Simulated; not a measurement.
**C2H9Al2FN2: density, localisation and related maps**

| atom | x (Å) | y (Å) | z (Å) |
| --- | --- | --- | --- |
| C | 0.5627 | -1.8251 | 0.2406 |
| N | 0.6083 | -0.4380 | -0.2447 |
| Al | 1.8526 | 0.1250 | -1.4644 |
| C | -0.0910 | 0.4991 | 0.5279 |
| N | -1.0192 | 1.4040 | -0.2888 |
| F | 0.8448 | 1.4573 | 1.1245 |
| Al | -1.9302 | 0.4453 | 1.3038 |
| H | -0.4540 | -2.2304 | 0.1768 |
| H | 1.2186 | -2.4479 | -0.3748 |
| H | 0.8997 | -1.8954 | 1.2816 |
| H | 2.8682 | -0.9978 | -1.9901 |
| H | 1.7454 | 1.6250 | -2.0157 |
| H | -0.7879 | 2.3921 | -0.2203 |
| H | -1.1586 | 1.1028 | -1.2485 |
| H | -2.2889 | 1.4873 | 2.4663 |
| H | -2.8935 | -0.7260 | 0.7702 |

These are results of RKS PBE0/6-31G, not measurements.

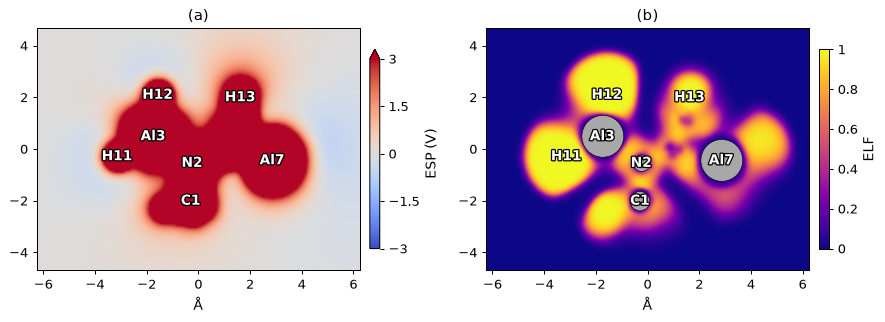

Figure 1. (a) molecular electrostatic potential; (b) electron localisation function on the plane of atoms N2, Al3 and H12. Grey discs cover the atomic cores in the ELF map.

### Interpret the plot.

The plane passes through C, N, Al and H nuclei.
Al–N (1.83 Å): the ELF peaks at about 0.90 in the valence shell of N, 0.7 Å from its nucleus, and is about 0.60 at the midpoint.
C–N (1.47 Å): the ELF peaks at about 0.90 between the atoms, as expected for localised, covalent bonding.
In this plane, outside the dense part of the molecule, the potential is most negative (−0.5 V) near H15, which lies off the plane.

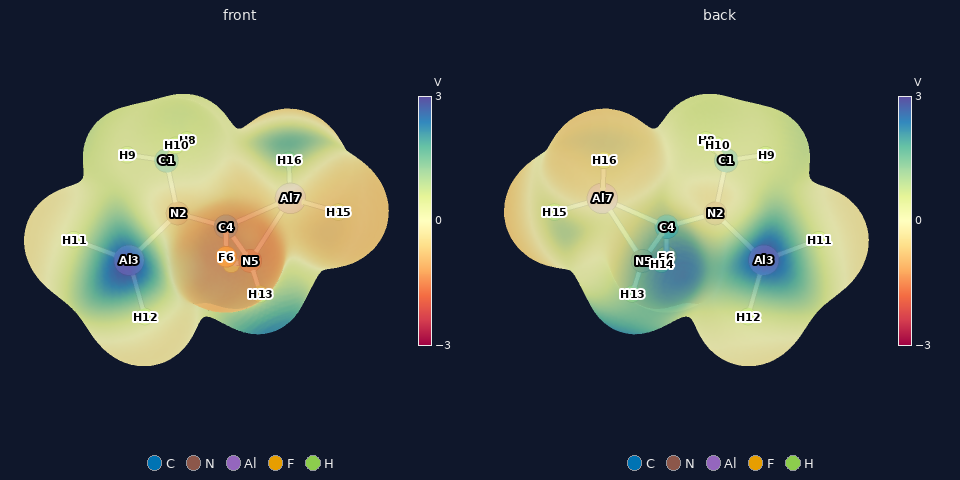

Figure 2. The molecular electrostatic potential painted on the density surface at 0.002 e/bohr³, seen from the front and from behind; red is negative and blue positive.

### Where is the surface potential most negative and most positive?

The most negative region (about −1.4 V) lies over F6, the most positive (about +2.7 V) over Al3.

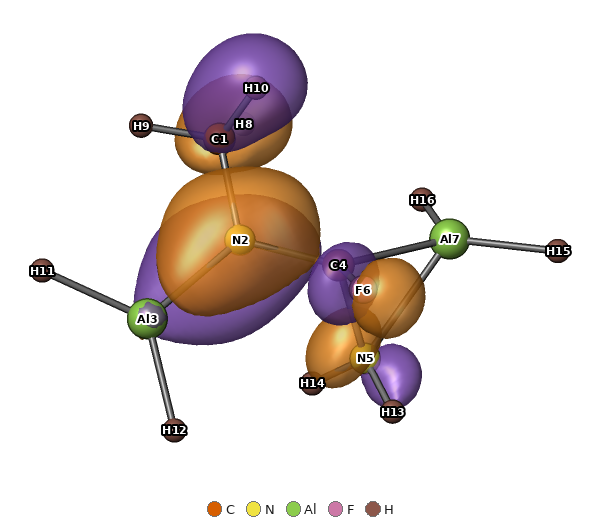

Figure 3. The HOMO−1 at ±0.1 Å⁻³ᐟ² (orange and purple are the two phases), seen at a tilt.

### What is the character of this orbital?

By Hirshfeld shares it lies mainly on N2 (about 50 %), Al3 (about 10 %), C1 (about 10 %) and F6 (about 5 %). Its energy is −7.13 eV.

The PBE0/6-31G relaxation behind this (16 atoms in its input) took 7 min of wall time on one thread of Arm Neoverse N1, with a peak memory of 0.26 GiB. Command: `dft run input.yaml --threads 1 --pin off --max-ram 2048MiB --backend cpu --events-out ev --progress --plain --runs-dir out`. The host was shared, so the time is rough. The program was a development build.
